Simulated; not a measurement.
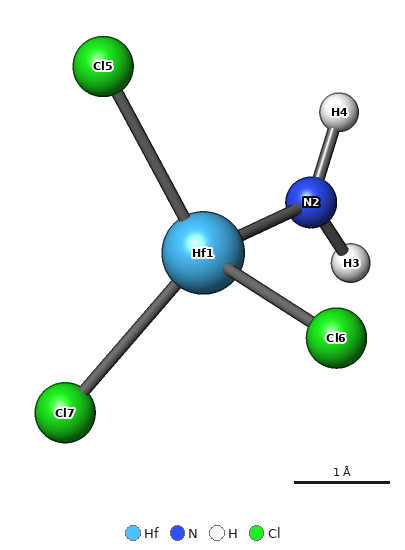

Figure 1. The starting structure (ball-and-stick view, seen at a tilt; atoms are numbered from 1 in the order of the input). Sticks mark near contacts. Bond lengths as drawn: Cl–Hf 2.35 Å, Hf–N 1.99 Å and H–N 1.02 Å.

## Molecular dynamics, with input and output: HfNH2Cl3 (part 1 of 3)

HfNH2Cl3, computed with RKS PBE0/def2-SVP.

It belongs to a series of runs on one base structure; here: dynamics from the start. Figures and captions count atoms from 1; the log counts them from 0 in places.

### Input
```yaml
crystal:
  periodic: [false, false, false]
  atoms:
    - { symbol: Hf, position_ang: [0.013445, -0.012717, 0.01002] }
    - { symbol: "N", position_ang: [0.014843, -0.017717, 2.004387] }
    - { symbol: H, position_ang: [-0.779382, -0.252362, 2.598227] }
    - { symbol: H, position_ang: [0.798312, 0.250048, 2.598205] }
    - { symbol: Cl, position_ang: [2.266171, 0.036602, -0.643734] }
    - { symbol: Cl, position_ang: [-1.130235, 1.911396, -0.716039] }
    - { symbol: Cl, position_ang: [-1.180554, -1.915252, -0.678666] }
basis:
  gaussian: { orbitals: def2-SVP }
hamiltonian:
  xc: pbe0
md:
  timestep: 0.5
  n_steps: 166
  ensemble: nvt_langevin
  temperature: 300.0
  initial_velocities: maxwell_boltzmann
  seed: 414614
  friction: 0.05
```

Command:
```bash
dft run input.yaml --threads 4 --pin off --max-ram 5120MiB --backend cpu --events-out ev --progress --plain --runs-dir out
```

### Output
```
Engine: dft, aarch64-unknown-linux-gnu
Functional definition: PBE0
  parameter a = 0.25
  parameter kappa = 0.804
  parameter beta = 0.06672455060314922
  exchange = (1 - a)*pbe_x(kappa = kappa, mu = beta*pi^2/3) + a*exact_x
  correlation = pbe_c(beta = beta)
1125 factors; integrals over basis functions are off by at most 3.2e-4 eV
mean field evaluation 1: about -40371.0535 eV, gradient 5.7e1 eV
mean field evaluation 2: about -40342.0682 eV, gradient 1.2e2 eV
mean field evaluation 4: about -40377.7409 eV, gradient 5.4e0 eV
mean field evaluation 8: about -40377.8631 eV, gradient 2.6e-1 eV
mean field evaluation 16: about -40377.8633 eV, gradient 4.0e-5 eV
mean field -40377.86328875 eV, -1483.8591067627 hartree, gradient 4.0e-5 eV, S^2 0.000000; 0 other end points of the search recorded, 0 dependent functions left out
the calculation of the forces begins
reference -40377.86334750 eV, -1483.8591089220 hartree; 36, 36 occupied and 74, 74 virtual orbitals, 1125 factors
md step     0: t =     0.00 fs  T =   257.1 K  F+E_penalty+E_count = -40377.86328875 eV  E_kin = 0.232668 eV  (28 SCF iters)
these checks for a lower state are left out or cut short: starts, cluster_reference, orbital_swaps, neighbouring_geometries, increment
1125 factors; integrals over basis functions are off by at most 3.2e-4 eV
mean field -40377.86255369 eV, -1483.8590797500 hartree, gradient 1.3e-5 eV, S^2 0.000000; 0 other end points of the search recorded, 0 dependent functions left out
the calculation of the forces begins
reference -40377.86261245 eV, -1483.8590819093 hartree; 36, 36 occupied and 74, 74 virtual orbitals, 1125 factors
md step     1: t =     0.50 fs  T =   258.6 K  F+E_penalty+E_count = -40377.86255369 eV  E_kin = 0.234019 eV  (33 SCF iters)
[... from here on the SCF iterations and repeated set-up lines of each step are left out, up to the last step ...]
md step     2: t =     1.00 fs  T =   266.9 K  F+E_penalty+E_count = -40377.86026818 eV  E_kin = 0.241507 eV  (33 SCF iters)
md step     3: t =     1.50 fs  T =   305.2 K  F+E_penalty+E_count = -40377.85634331 eV  E_kin = 0.276119 eV  (33 SCF iters)
md step     4: t =     2.00 fs  T =   266.4 K  F+E_penalty+E_count = -40377.85016751 eV  E_kin = 0.241035 eV  (33 SCF iters)
md step     5: t =     2.50 fs  T =   249.2 K  F+E_penalty+E_count = -40377.84452443 eV  E_kin = 0.225501 eV  (33 SCF iters)
md step     6: t =     3.00 fs  T =   223.5 K  F+E_penalty+E_count = -40377.84264968 eV  E_kin = 0.202262 eV  (34 SCF iters)
md step     7: t =     3.50 fs  T =   268.1 K  F+E_penalty+E_count = -40377.84454044 eV  E_kin = 0.242551 eV  (33 SCF iters)
md step     8: t =     4.00 fs  T =   252.7 K  F+E_penalty+E_count = -40377.84783841 eV  E_kin = 0.228649 eV  (33 SCF iters)
md step     9: t =     4.50 fs  T =   295.8 K  F+E_penalty+E_count = -40377.84975227 eV  E_kin = 0.267690 eV  (33 SCF iters)
md step    10: t =     5.00 fs  T =   253.9 K  F+E_penalty+E_count = -40377.84954811 eV  E_kin = 0.229703 eV  (31 SCF iters)
md step    11: t =     5.50 fs  T =   214.6 K  F+E_penalty+E_count = -40377.84799238 eV  E_kin = 0.194196 eV  (33 SCF iters)
md step    12: t =     6.00 fs  T =   193.4 K  F+E_penalty+E_count = -40377.84529708 eV  E_kin = 0.174975 eV  (33 SCF iters)
md step    13: t =     6.50 fs  T =   211.3 K  F+E_penalty+E_count = -40377.84155650 eV  E_kin = 0.191174 eV  (33 SCF iters)
md step    14: t =     7.00 fs  T =   227.0 K  F+E_penalty+E_count = -40377.83720384 eV  E_kin = 0.205387 eV  (33 SCF iters)
md step    15: t =     7.50 fs  T =   223.6 K  F+E_penalty+E_count = -40377.83328965 eV  E_kin = 0.202299 eV  (33 SCF iters)
md step    16: t =     8.00 fs  T =   214.5 K  F+E_penalty+E_count = -40377.83072817 eV  E_kin = 0.194044 eV  (33 SCF iters)
md step    17: t =     8.50 fs  T =   188.5 K  F+E_penalty+E_count = -40377.82939612 eV  E_kin = 0.170520 eV  (29 SCF iters)
md step    18: t =     9.00 fs  T =   207.4 K  F+E_penalty+E_count = -40377.82850224 eV  E_kin = 0.187687 eV  (34 SCF iters)
md step    19: t =     9.50 fs  T =   223.3 K  F+E_penalty+E_count = -40377.82763463 eV  E_kin = 0.202045 eV  (34 SCF iters)
md step    20: t =    10.00 fs  T =   220.1 K  F+E_penalty+E_count = -40377.82793278 eV  E_kin = 0.199152 eV  (33 SCF iters)
md step    21: t =    10.50 fs  T =   242.1 K  F+E_penalty+E_count = -40377.82689351 eV  E_kin = 0.219048 eV  (31 SCF iters)
md step    22: t =    11.00 fs  T =   239.9 K  F+E_penalty+E_count = -40377.82328914 eV  E_kin = 0.217060 eV  (33 SCF iters)
md step    23: t =    11.50 fs  T =   194.9 K  F+E_penalty+E_count = -40377.81748005 eV  E_kin = 0.176323 eV  (33 SCF iters)
md step    24: t =    12.00 fs  T =   208.2 K  F+E_penalty+E_count = -40377.80913711 eV  E_kin = 0.188367 eV  (33 SCF iters)
md step    25: t =    12.50 fs  T =   199.1 K  F+E_penalty+E_count = -40377.79876893 eV  E_kin = 0.180164 eV  (33 SCF iters)
md step    26: t =    13.00 fs  T =   186.6 K  F+E_penalty+E_count = -40377.78987212 eV  E_kin = 0.168875 eV  (33 SCF iters)
md step    27: t =    13.50 fs  T =   190.3 K  F+E_penalty+E_count = -40377.78401645 eV  E_kin = 0.172225 eV  (33 SCF iters)
md step    28: t =    14.00 fs  T =   148.8 K  F+E_penalty+E_count = -40377.77937943 eV  E_kin = 0.134625 eV  (33 SCF iters)
md step    29: t =    14.50 fs  T =   159.3 K  F+E_penalty+E_count = -40377.77524139 eV  E_kin = 0.144141 eV  (33 SCF iters)
md step    30: t =    15.00 fs  T =   168.8 K  F+E_penalty+E_count = -40377.77109373 eV  E_kin = 0.152745 eV  (33 SCF iters)
md step    31: t =    15.50 fs  T =   157.5 K  F+E_penalty+E_count = -40377.76614174 eV  E_kin = 0.142510 eV  (33 SCF iters)
md step    32: t =    16.00 fs  T =   158.9 K  F+E_penalty+E_count = -40377.75943620 eV  E_kin = 0.143805 eV  (33 SCF iters)
md step    33: t =    16.50 fs  T =   149.5 K  F+E_penalty+E_count = -40377.75077912 eV  E_kin = 0.135227 eV  (32 SCF iters)
md step    34: t =    17.00 fs  T =   136.4 K  F+E_penalty+E_count = -40377.74252887 eV  E_kin = 0.123457 eV  (33 SCF iters)
md step    35: t =    17.50 fs  T =   132.2 K  F+E_penalty+E_count = -40377.73977970 eV  E_kin = 0.119577 eV  (28 SCF iters)
md step    36: t =    18.00 fs  T =   174.7 K  F+E_penalty+E_count = -40377.74384010 eV  E_kin = 0.158073 eV  (33 SCF iters)
md step    37: t =    18.50 fs  T =   171.8 K  F+E_penalty+E_count = -40377.75110413 eV  E_kin = 0.155465 eV  (33 SCF iters)
md step    38: t =    19.00 fs  T =   162.9 K  F+E_penalty+E_count = -40377.75933111 eV  E_kin = 0.147389 eV  (33 SCF iters)
md step    39: t =    19.50 fs  T =   190.3 K  F+E_penalty+E_count = -40377.76645400 eV  E_kin = 0.172143 eV  (33 SCF iters)
md step    40: t =    20.00 fs  T =   165.6 K  F+E_penalty+E_count = -40377.77110674 eV  E_kin = 0.149814 eV  (33 SCF iters)
md step    41: t =    20.50 fs  T =   110.0 K  F+E_penalty+E_count = -40377.77383602 eV  E_kin = 0.099541 eV  (33 SCF iters)
md step    42: t =    21.00 fs  T =    91.3 K  F+E_penalty+E_count = -40377.77728541 eV  E_kin = 0.082622 eV  (33 SCF iters)
md step    43: t =    21.50 fs  T =   109.8 K  F+E_penalty+E_count = -40377.78233825 eV  E_kin = 0.099393 eV  (33 SCF iters)
md step    44: t =    22.00 fs  T =   109.3 K  F+E_penalty+E_count = -40377.78648583 eV  E_kin = 0.098877 eV  (33 SCF iters)
md step    45: t =    22.50 fs  T =   138.1 K  F+E_penalty+E_count = -40377.78972295 eV  E_kin = 0.124997 eV  (33 SCF iters)
md step    46: t =    23.00 fs  T =   146.0 K  F+E_penalty+E_count = -40377.79287937 eV  E_kin = 0.132108 eV  (33 SCF iters)
md step    47: t =    23.50 fs  T =   174.2 K  F+E_penalty+E_count = -40377.79522733 eV  E_kin = 0.157656 eV  (33 SCF iters)
md step    48: t =    24.00 fs  T =   154.4 K  F+E_penalty+E_count = -40377.79649150 eV  E_kin = 0.139746 eV  (32 SCF iters)
md step    49: t =    24.50 fs  T =   189.8 K  F+E_penalty+E_count = -40377.79600197 eV  E_kin = 0.171743 eV  (33 SCF iters)
md step    50: t =    25.00 fs  T =   217.5 K  F+E_penalty+E_count = -40377.79330388 eV  E_kin = 0.196755 eV  (33 SCF iters)
md step    51: t =    25.50 fs  T =   202.0 K  F+E_penalty+E_count = -40377.78843966 eV  E_kin = 0.182756 eV  (32 SCF iters)
md step    52: t =    26.00 fs  T =   193.6 K  F+E_penalty+E_count = -40377.78005313 eV  E_kin = 0.175152 eV  (33 SCF iters)
md step    53: t =    26.50 fs  T =   230.4 K  F+E_penalty+E_count = -40377.76753548 eV  E_kin = 0.208464 eV  (29 SCF iters)
md step    54: t =    27.00 fs  T =   211.4 K  F+E_penalty+E_count = -40377.75355474 eV  E_kin = 0.191317 eV  (32 SCF iters)
md step    55: t =    27.50 fs  T =   198.6 K  F+E_penalty+E_count = -40377.74344795 eV  E_kin = 0.179697 eV  (33 SCF iters)
md step    56: t =    28.00 fs  T =   208.8 K  F+E_penalty+E_count = -40377.73972639 eV  E_kin = 0.188913 eV  (32 SCF iters)
md step    57: t =    28.50 fs  T =   197.2 K  F+E_penalty+E_count = -40377.74005792 eV  E_kin = 0.178470 eV  (33 SCF iters)
md step    58: t =    29.00 fs  T =   206.2 K  F+E_penalty+E_count = -40377.74142531 eV  E_kin = 0.186599 eV  (33 SCF iters)
md step    59: t =    29.50 fs  T =   235.0 K  F+E_penalty+E_count = -40377.74078178 eV  E_kin = 0.212596 eV  (33 SCF iters)
md step    60: t =    30.00 fs  T =   244.1 K  F+E_penalty+E_count = -40377.73745146 eV  E_kin = 0.220906 eV  (33 SCF iters)
md step    61: t =    30.50 fs  T =   242.8 K  F+E_penalty+E_count = -40377.72996729 eV  E_kin = 0.219713 eV  (32 SCF iters)
md step    62: t =    31.00 fs  T =   197.1 K  F+E_penalty+E_count = -40377.72160411 eV  E_kin = 0.178341 eV  (33 SCF iters)
md step    63: t =    31.50 fs  T =   160.7 K  F+E_penalty+E_count = -40377.71944220 eV  E_kin = 0.145424 eV  (33 SCF iters)
md step    64: t =    32.00 fs  T =   151.7 K  F+E_penalty+E_count = -40377.72623103 eV  E_kin = 0.137217 eV  (31 SCF iters)
md step    65: t =    32.50 fs  T =   136.0 K  F+E_penalty+E_count = -40377.73749250 eV  E_kin = 0.123011 eV  (32 SCF iters)
md step    66: t =    33.00 fs  T =   150.7 K  F+E_penalty+E_count = -40377.75038499 eV  E_kin = 0.136358 eV  (33 SCF iters)
md step    67: t =    33.50 fs  T =   168.6 K  F+E_penalty+E_count = -40377.76462144 eV  E_kin = 0.152570 eV  (33 SCF iters)
md step    68: t =    34.00 fs  T =   169.2 K  F+E_penalty+E_count = -40377.77917341 eV  E_kin = 0.153132 eV  (33 SCF iters)
md step    69: t =    34.50 fs  T =   180.1 K  F+E_penalty+E_count = -40377.79170020 eV  E_kin = 0.162941 eV  (33 SCF iters)
md step    70: t =    35.00 fs  T =   258.7 K  F+E_penalty+E_count = -40377.80096662 eV  E_kin = 0.234055 eV  (31 SCF iters)
md step    71: t =    35.50 fs  T =   244.1 K  F+E_penalty+E_count = -40377.80430988 eV  E_kin = 0.220867 eV  (28 SCF iters)
md step    72: t =    36.00 fs  T =   307.9 K  F+E_penalty+E_count = -40377.80165198 eV  E_kin = 0.278588 eV  (32 SCF iters)
md step    73: t =    36.50 fs  T =   282.9 K  F+E_penalty+E_count = -40377.79337196 eV  E_kin = 0.256004 eV  (33 SCF iters)
md step    74: t =    37.00 fs  T =   271.2 K  F+E_penalty+E_count = -40377.78215746 eV  E_kin = 0.245400 eV  (33 SCF iters)
md step    75: t =    37.50 fs  T =   289.6 K  F+E_penalty+E_count = -40377.77391619 eV  E_kin = 0.262079 eV  (33 SCF iters)
md step    76: t =    38.00 fs  T =   275.7 K  F+E_penalty+E_count = -40377.77176349 eV  E_kin = 0.249491 eV  (33 SCF iters)
md step    77: t =    38.50 fs  T =   335.5 K  F+E_penalty+E_count = -40377.77303016 eV  E_kin = 0.303577 eV  (33 SCF iters)
md step    78: t =    39.00 fs  T =   330.1 K  F+E_penalty+E_count = -40377.77927253 eV  E_kin = 0.298725 eV  (32 SCF iters)
md step    79: t =    39.50 fs  T =   297.0 K  F+E_penalty+E_count = -40377.78537130 eV  E_kin = 0.268701 eV  (33 SCF iters)
md step    80: t =    40.00 fs  T =   278.3 K  F+E_penalty+E_count = -40377.78391179 eV  E_kin = 0.251836 eV  (33 SCF iters)
md step    81: t =    40.50 fs  T =   306.4 K  F+E_penalty+E_count = -40377.77295944 eV  E_kin = 0.277254 eV  (32 SCF iters)
md step    82: t =    41.00 fs  T =   307.5 K  F+E_penalty+E_count = -40377.75545290 eV  E_kin = 0.278219 eV  (33 SCF iters)
md step    83: t =    41.50 fs  T =   260.0 K  F+E_penalty+E_count = -40377.73764131 eV  E_kin = 0.235267 eV  (32 SCF iters)
md step    84: t =    42.00 fs  T =   233.2 K  F+E_penalty+E_count = -40377.72671281 eV  E_kin = 0.211011 eV  (32 SCF iters)
md step    85: t =    42.50 fs  T =   254.2 K  F+E_penalty+E_count = -40377.72674465 eV  E_kin = 0.229988 eV  (33 SCF iters)
md step    86: t =    43.00 fs  T =   229.0 K  F+E_penalty+E_count = -40377.73641953 eV  E_kin = 0.207161 eV  (32 SCF iters)
md step    87: t =    43.50 fs  T =   225.3 K  F+E_penalty+E_count = -40377.75206774 eV  E_kin = 0.203841 eV  (32 SCF iters)
md step    88: t =    44.00 fs  T =   256.4 K  F+E_penalty+E_count = -40377.76971988 eV  E_kin = 0.231997 eV  (32 SCF iters)
md step    89: t =    44.50 fs  T =   234.3 K  F+E_penalty+E_count = -40377.78277963 eV  E_kin = 0.212035 eV  (29 SCF iters)
md step    90: t =    45.00 fs  T =   233.4 K  F+E_penalty+E_count = -40377.78548661 eV  E_kin = 0.211194 eV  (33 SCF iters)
md step    91: t =    45.50 fs  T =   242.3 K  F+E_penalty+E_count = -40377.78056829 eV  E_kin = 0.219234 eV  (33 SCF iters)
md step    92: t =    46.00 fs  T =   244.6 K  F+E_penalty+E_count = -40377.77017715 eV  E_kin = 0.221359 eV  (32 SCF iters)
md step    93: t =    46.50 fs  T =   217.4 K  F+E_penalty+E_count = -40377.75799445 eV  E_kin = 0.196738 eV  (32 SCF iters)
md step    94: t =    47.00 fs  T =   214.6 K  F+E_penalty+E_count = -40377.74839611 eV  E_kin = 0.194131 eV  (33 SCF iters)
md step    95: t =    47.50 fs  T =   219.2 K  F+E_penalty+E_count = -40377.73878463 eV  E_kin = 0.198316 eV  (33 SCF iters)
md step    96: t =    48.00 fs  T =   212.8 K  F+E_penalty+E_count = -40377.73260212 eV  E_kin = 0.192565 eV  (32 SCF iters)
md step    97: t =    48.50 fs  T =   190.8 K  F+E_penalty+E_count = -40377.73239599 eV  E_kin = 0.172661 eV  (31 SCF iters)
md step    98: t =    49.00 fs  T =   199.6 K  F+E_penalty+E_count = -40377.73857733 eV  E_kin = 0.180606 eV  (31 SCF iters)
md step    99: t =    49.50 fs  T =   277.9 K  F+E_penalty+E_count = -40377.75262069 eV  E_kin = 0.251429 eV  (33 SCF iters)
md step   100: t =    50.00 fs  T =   281.9 K  F+E_penalty+E_count = -40377.76884829 eV  E_kin = 0.255094 eV  (32 SCF iters)
md step   101: t =    50.50 fs  T =   330.2 K  F+E_penalty+E_count = -40377.77734895 eV  E_kin = 0.298778 eV  (32 SCF iters)
md step   102: t =    51.00 fs  T =   292.6 K  F+E_penalty+E_count = -40377.77273279 eV  E_kin = 0.264792 eV  (32 SCF iters)
md step   103: t =    51.50 fs  T =   280.4 K  F+E_penalty+E_count = -40377.75681366 eV  E_kin = 0.253723 eV  (33 SCF iters)
md step   104: t =    52.00 fs  T =   267.3 K  F+E_penalty+E_count = -40377.73926643 eV  E_kin = 0.241873 eV  (33 SCF iters)
md step   105: t =    52.50 fs  T =   218.8 K  F+E_penalty+E_count = -40377.73433482 eV  E_kin = 0.197982 eV  (33 SCF iters)
md step   106: t =    53.00 fs  T =   243.4 K  F+E_penalty+E_count = -40377.74021546 eV  E_kin = 0.220207 eV  (33 SCF iters)
md step   107: t =    53.50 fs  T =   254.2 K  F+E_penalty+E_count = -40377.74876245 eV  E_kin = 0.230048 eV  (29 SCF iters)
md step   108: t =    54.00 fs  T =   251.0 K  F+E_penalty+E_count = -40377.75768753 eV  E_kin = 0.227141 eV  (33 SCF iters)
md step   109: t =    54.50 fs  T =   290.3 K  F+E_penalty+E_count = -40377.76215653 eV  E_kin = 0.262633 eV  (33 SCF iters)
md step   110: t =    55.00 fs  T =   300.6 K  F+E_penalty+E_count = -40377.75918907 eV  E_kin = 0.272012 eV  (33 SCF iters)
md step   111: t =    55.50 fs  T =   307.2 K  F+E_penalty+E_count = -40377.74888142 eV  E_kin = 0.277960 eV  (33 SCF iters)
md step   112: t =    56.00 fs  T =   359.2 K  F+E_penalty+E_count = -40377.73592444 eV  E_kin = 0.324984 eV  (33 SCF iters)
md step   113: t =    56.50 fs  T =   309.9 K  F+E_penalty+E_count = -40377.72581455 eV  E_kin = 0.280391 eV  (31 SCF iters)
md step   114: t =    57.00 fs  T =   373.3 K  F+E_penalty+E_count = -40377.72374068 eV  E_kin = 0.337742 eV  (33 SCF iters)
md step   115: t =    57.50 fs  T =   408.5 K  F+E_penalty+E_count = -40377.73067652 eV  E_kin = 0.369655 eV  (33 SCF iters)
md step   116: t =    58.00 fs  T =   411.0 K  F+E_penalty+E_count = -40377.74612417 eV  E_kin = 0.371884 eV  (33 SCF iters)
md step   117: t =    58.50 fs  T =   431.6 K  F+E_penalty+E_count = -40377.76171490 eV  E_kin = 0.390532 eV  (32 SCF iters)
md step   118: t =    59.00 fs  T =   430.2 K  F+E_penalty+E_count = -40377.77187359 eV  E_kin = 0.389254 eV  (31 SCF iters)
md step   119: t =    59.50 fs  T =   445.8 K  F+E_penalty+E_count = -40377.77673501 eV  E_kin = 0.403410 eV  (31 SCF iters)
md step   120: t =    60.00 fs  T =   394.5 K  F+E_penalty+E_count = -40377.77522374 eV  E_kin = 0.356929 eV  (32 SCF iters)
md step   121: t =    60.50 fs  T =   379.7 K  F+E_penalty+E_count = -40377.76779514 eV  E_kin = 0.343571 eV  (33 SCF iters)
md step   122: t =    61.00 fs  T =   351.4 K  F+E_penalty+E_count = -40377.75367745 eV  E_kin = 0.317939 eV  (33 SCF iters)
md step   123: t =    61.50 fs  T =   366.3 K  F+E_penalty+E_count = -40377.73565432 eV  E_kin = 0.331446 eV  (33 SCF iters)
md step   124: t =    62.00 fs  T =   343.9 K  F+E_penalty+E_count = -40377.72235271 eV  E_kin = 0.311209 eV  (32 SCF iters)
md step   125: t =    62.50 fs  T =   356.5 K  F+E_penalty+E_count = -40377.72288164 eV  E_kin = 0.322600 eV  (28 SCF iters)
md step   126: t =    63.00 fs  T =   349.8 K  F+E_penalty+E_count = -40377.73162544 eV  E_kin = 0.316528 eV  (31 SCF iters)
md step   127: t =    63.50 fs  T =   326.3 K  F+E_penalty+E_count = -40377.73506596 eV  E_kin = 0.295243 eV  (31 SCF iters)
md step   128: t =    64.00 fs  T =   310.5 K  F+E_penalty+E_count = -40377.72825351 eV  E_kin = 0.280927 eV  (32 SCF iters)
md step   129: t =    64.50 fs  T =   241.1 K  F+E_penalty+E_count = -40377.71014771 eV  E_kin = 0.218148 eV  (31 SCF iters)
md step   130: t =    65.00 fs  T =   217.0 K  F+E_penalty+E_count = -40377.68744181 eV  E_kin = 0.196386 eV  (33 SCF iters)
md step   131: t =    65.50 fs  T =   186.8 K  F+E_penalty+E_count = -40377.66805852 eV  E_kin = 0.169015 eV  (33 SCF iters)
md step   132: t =    66.00 fs  T =   192.3 K  F+E_penalty+E_count = -40377.65954333 eV  E_kin = 0.173975 eV  (32 SCF iters)
md step   133: t =    66.50 fs  T =   191.9 K  F+E_penalty+E_count = -40377.66141254 eV  E_kin = 0.173617 eV  (33 SCF iters)
md step   134: t =    67.00 fs  T =   208.8 K  F+E_penalty+E_count = -40377.66891192 eV  E_kin = 0.188905 eV  (33 SCF iters)
md step   135: t =    67.50 fs  T =   263.0 K  F+E_penalty+E_count = -40377.67938795 eV  E_kin = 0.237997 eV  (33 SCF iters)
md step   136: t =    68.00 fs  T =   222.7 K  F+E_penalty+E_count = -40377.68745251 eV  E_kin = 0.201540 eV  (33 SCF iters)
md step   137: t =    68.50 fs  T =   188.2 K  F+E_penalty+E_count = -40377.68635479 eV  E_kin = 0.170262 eV  (33 SCF iters)
md step   138: t =    69.00 fs  T =   211.9 K  F+E_penalty+E_count = -40377.67648344 eV  E_kin = 0.191767 eV  (33 SCF iters)
md step   139: t =    69.50 fs  T =   178.5 K  F+E_penalty+E_count = -40377.66144150 eV  E_kin = 0.161524 eV  (33 SCF iters)
md step   140: t =    70.00 fs  T =   186.2 K  F+E_penalty+E_count = -40377.64914684 eV  E_kin = 0.168453 eV  (33 SCF iters)
md step   141: t =    70.50 fs  T =   196.8 K  F+E_penalty+E_count = -40377.64264838 eV  E_kin = 0.178043 eV  (33 SCF iters)
md step   142: t =    71.00 fs  T =   176.0 K  F+E_penalty+E_count = -40377.64285255 eV  E_kin = 0.159222 eV  (33 SCF iters)
md step   143: t =    71.50 fs  T =   223.9 K  F+E_penalty+E_count = -40377.65128370 eV  E_kin = 0.202572 eV  (29 SCF iters)
md step   144: t =    72.00 fs  T =   248.4 K  F+E_penalty+E_count = -40377.66212878 eV  E_kin = 0.224726 eV  (33 SCF iters)
md step   145: t =    72.50 fs  T =   227.0 K  F+E_penalty+E_count = -40377.66246138 eV  E_kin = 0.205408 eV  (33 SCF iters)
md step   146: t =    73.00 fs  T =   196.2 K  F+E_penalty+E_count = -40377.64803279 eV  E_kin = 0.177508 eV  (33 SCF iters)
md step   147: t =    73.50 fs  T =   151.3 K  F+E_penalty+E_count = -40377.62208520 eV  E_kin = 0.136871 eV  (33 SCF iters)
md step   148: t =    74.00 fs  T =   130.4 K  F+E_penalty+E_count = -40377.59670944 eV  E_kin = 0.117966 eV  (33 SCF iters)
md step   149: t =    74.50 fs  T =   126.6 K  F+E_penalty+E_count = -40377.58134011 eV  E_kin = 0.114554 eV  (34 SCF iters)
md step   150: t =    75.00 fs  T =   119.3 K  F+E_penalty+E_count = -40377.58176068 eV  E_kin = 0.107983 eV  (34 SCF iters)
```

A run of the PBE0/def2-SVP dynamics calculation behind this (7 atoms in its input) needed 5.8 min of wall time on 4 threads of Arm Neoverse V1, with a peak memory of 0.27 GiB. The host was shared, so the time is rough. The program was a development build.
